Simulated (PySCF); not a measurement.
**Single-point calculation, with input and output: SnClF**

The run: single-point calculation of SnClF. Method and program: B2PLYP/STO-3G, RKS (PySCF 2.14.0).

The geometry comes from this level: PBE0-D4/def2-TZVP.

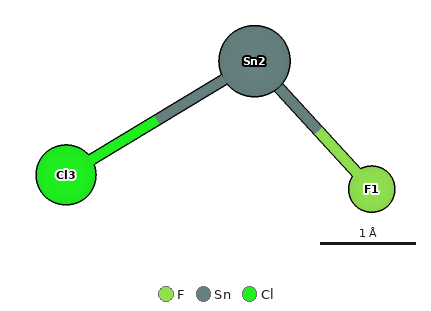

Fig. 1: The structure (ball-and-stick view, seen at a tilt; atoms are numbered from 1 in the order of the input). Sticks mark near contacts.

**The input (input.py)**
```python
# [F][Sn][Cl]
from pyscf import gto, dft, mp

mol = gto.Mole()
mol.atom = 'geometry.xyz'
mol.max_memory = 1860
mol.basis = 'sto-3g'
mol.verbose = 3
mol.build()

mf = dft.RKS(mol, xc='0.53*HF + 0.47*B88, 0.73*LYP')
mf.conv_tol = 1e-10
mf.grids.level = 5
mf.kernel()
if not mf.converged:
    mf = mf.newton().run(mf.mo_coeff, mf.mo_occ)

pt = mp.MP2(mf, frozen=24).run()
energy = mf.e_tot + 0.27 * pt.e_corr
print('PT2 part  %.8f' % (0.27 * pt.e_corr))
print('E = %.10f Eh' % energy)
mf.analyze()
```

**File geometry.xyz**
```
3
ClFSn
F     -1.389600     0.223100    -0.744400
Sn     0.164300     0.898100     0.190700
Cl     1.214300    -1.186000     0.540500
```

Run on 1 thread of Intel Xeon @ 2.70GHz, 189 GiB of memory available, shared host.

Launch command:
```bash
OMP_NUM_THREADS=1 python input.py
```

**The program's output**
```
converged SCF energy = -6518.19763325325
E(RMP2) = -6518.29218696024  E_corr = -0.0945537069910193
E(SCS-RMP2) = -6518.29297415755  E_corr = -0.0953409042965712
PT2 part  -0.02552950
E = -6518.2231627541 Eh
**** MO energy ****
MO #1   energy= -1023.76613311048  occ= 2
MO #2   energy= -150.962309271363  occ= 2
MO #3   energy= -143.286267970442  occ= 2
MO #4   energy= -143.285843621354  occ= 2
MO #5   energy= -143.285425077744  occ= 2
MO #6   energy= -101.693643601733  occ= 2
MO #7   energy= -28.4166417137058  occ= 2
MO #8   energy= -25.5991895892228  occ= 2
MO #9   energy= -25.597635132593   occ= 2
MO #10  energy= -25.5959120431969  occ= 2
MO #11  energy= -24.9351188015576  occ= 2
MO #12  energy= -17.4882049324568  occ= 2
MO #13  energy= -17.4880385464857  occ= 2
MO #14  energy= -17.4867455224875  occ= 2
MO #15  energy= -17.485322170622   occ= 2
MO #16  energy= -17.4851676885717  occ= 2
MO #17  energy= -9.61805130872885  occ= 2
MO #18  energy= -7.25435228024372  occ= 2
MO #19  energy= -7.2479216953949   occ= 2
MO #20  energy= -7.24693167367463  occ= 2
MO #21  energy= -4.38743308196838  occ= 2
MO #22  energy= -3.22448909339453  occ= 2
MO #23  energy= -3.21886576226089  occ= 2
MO #24  energy= -3.21198297261789  occ= 2
MO #25  energy= -1.1858250538244   occ= 2
MO #26  energy= -0.813817154906709 occ= 2
MO #27  energy= -0.701512135838881 occ= 2
MO #28  energy= -0.70081390321931  occ= 2
MO #29  energy= -0.696339516479681 occ= 2
MO #30  energy= -0.691667844415967 occ= 2
MO #31  energy= -0.687958326229424 occ= 2
MO #32  energy= -0.410321458125381 occ= 2
MO #33  energy= -0.326989241984009 occ= 2
MO #34  energy= -0.300943781685084 occ= 2
MO #35  energy= -0.297125035611803 occ= 2
MO #36  energy= -0.26999636543524  occ= 2
MO #37  energy= -0.268598533961037 occ= 2
MO #38  energy= -0.185669608708361 occ= 2
MO #39  energy= 0.0591023515326907 occ= 0
MO #40  energy= 0.208061424318161  occ= 0
MO #41  energy= 0.262518217527994  occ= 0
 ** Mulliken atomic charges  **
charge of    0F =     -0.21193
charge of    1Sn =      0.59373
charge of    2Cl =     -0.38180
Dipole moment(X, Y, Z, Debye): -1.21689,  2.80776, -0.36182
```

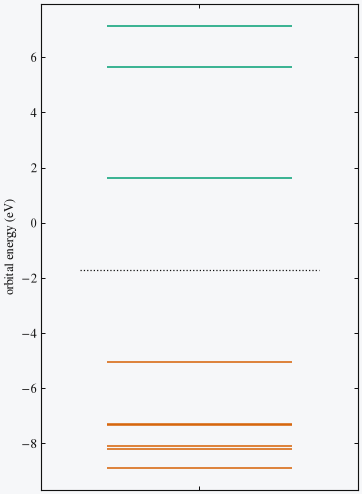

Fig. 2: Orbital energies near the frontier; the dotted line parts filled from empty levels, and levels within 0.02 eV of each other stand side by side. Highest filled −5.05 eV, lowest empty 1.61 eV, 6.66 eV apart.

**Key numbers**

- outcome: converged
- total energy: −6518.223163 hartree
- SCF energy: −6518.197633 hartree
- basis functions: 41
- HOMO: −5.05 eV
- LUMO: 1.61 eV
- dipole moment: 3.08 D
- wall time: 7.2 s
- peak memory: 0.28 GiB

The record of the run, not the program, notes: no relativistic term for heavy atoms.
